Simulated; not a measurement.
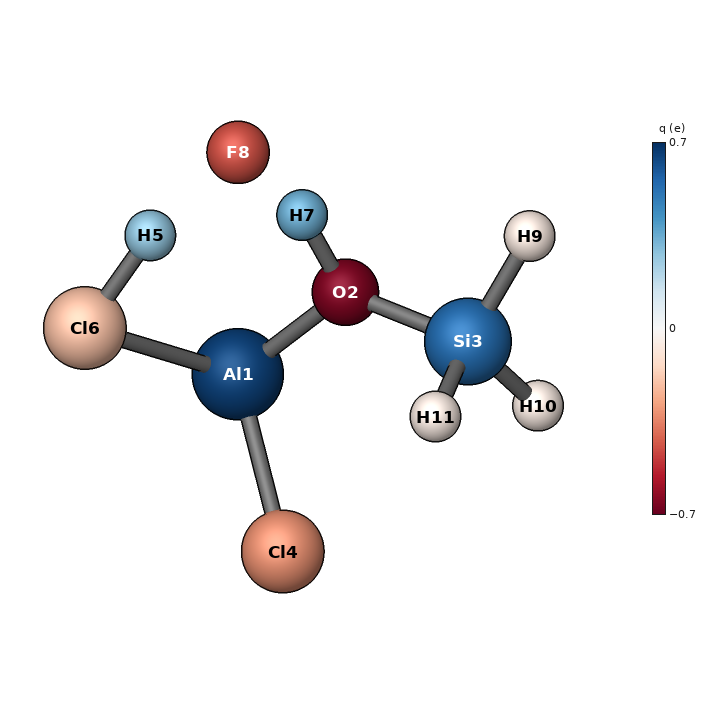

Atoms are coloured by their Mulliken charges. Charge 0, doublet. Geometry: start. Level of theory: UKS PBE0-D4/def2-SVP.

Give the Mulliken charges atom by atom.

```csv
atom,value (e)
Al1,0.65
O2,−0.65
Si3,0.53
Cl4,−0.32
H5,0.28
Cl6,−0.21
H7,0.34
F8,−0.44
H9,−0.06
H10,−0.06
H11,−0.06
```

Mulliken values depend strongly on the basis set and can even reverse the polarity of a bond.

The PBE0-D4/def2-SVP run behind this (11 atoms in its input) took 3.4 min on 5 threads of AMD EPYC 7R13. The host was shared with other jobs. The program was a development build.
